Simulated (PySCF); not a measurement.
**C5H12OSi (SMILES CC(=O)[C@H](C)C[SiH3]): density, localisation and related maps**

```csv
atom,x (Å),y (Å),z (Å)
C,-1.8613,-1.0960,0.9120
C,-0.7851,-0.8869,-0.1230
O,-0.4263,-1.7598,-0.8718
C,-0.2016,0.5159,-0.1605
C,-1.0068,1.3112,-1.1978
C,1.2793,0.4762,-0.5341
Si,2.3587,-0.3719,0.7810
H,-2.5602,-0.2634,0.9139
H,-2.3887,-2.0285,0.7293
H,-1.3889,-1.1428,1.8922
H,-0.3295,0.9861,0.8197
H,-2.0642,1.3370,-0.9405
H,-0.6406,2.3344,-1.2488
H,-0.9014,0.8547,-2.1799
H,1.6279,1.4975,-0.7007
H,1.3771,-0.0506,-1.4844
H,3.7538,-0.3273,0.3429
H,2.2170,0.3740,2.0390
H,1.9310,-1.7507,1.0040
```

Geometry: GFN2-xTB.

Method: B3LYP/def2-SVPD, SCF density, gas phase in PySCF 2.14.0.

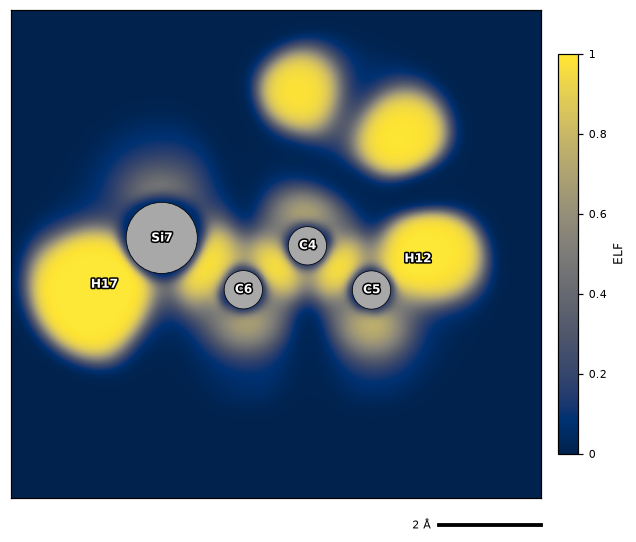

Figure 1. Electron localisation function on the plane of atoms C4, C6 and Si7. Grey discs cover the atomic cores.

Read the bonding off the picture.

The plane passes through C, Si and H nuclei. C–C (1.54 Å): the ELF peaks at about 0.95 between the atoms: a covalent bond. C–Si (1.90 Å): the ELF peaks at about 0.95 between the atoms; a shared electron pair. C–H (1.09 Å): the ELF climbs to about 1 towards the hydrogen, as it does in any bond to H: an ordinary covalent bond to hydrogen. Si–H (1.46 Å): the ELF climbs to about 1 towards the hydrogen.

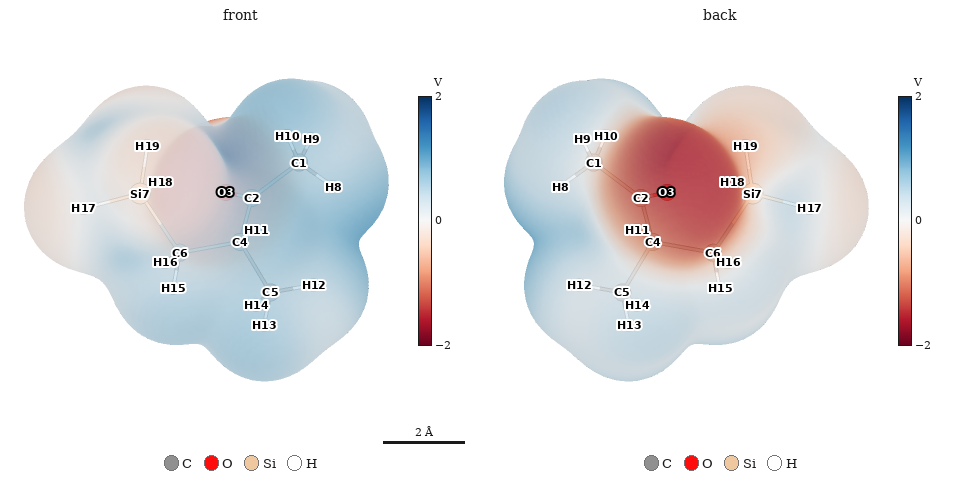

Figure 2. The electrostatic potential painted on the density surface at 0.001 e/bohr³, seen from the front and from behind; the colour scale runs from red (negative) to blue (positive).

Which sites attract a positive test charge, and which a negative one?

A positive charge is drawn to the negative regions and a negative charge to the positive ones. The most negative region (about −1.5 V) lies over O3, the most positive (about +0.9 V) over the C, H and Si atoms. O3 is a likely acceptor of a hydrogen bond.

The TDDFT B3LYP/def2-SVPD run behind this (19 atoms in its input) took 59 s of wall time on one thread of Arm Neoverse V1, with a peak memory of 1 GiB. The host was shared with other jobs, which can slow a run.
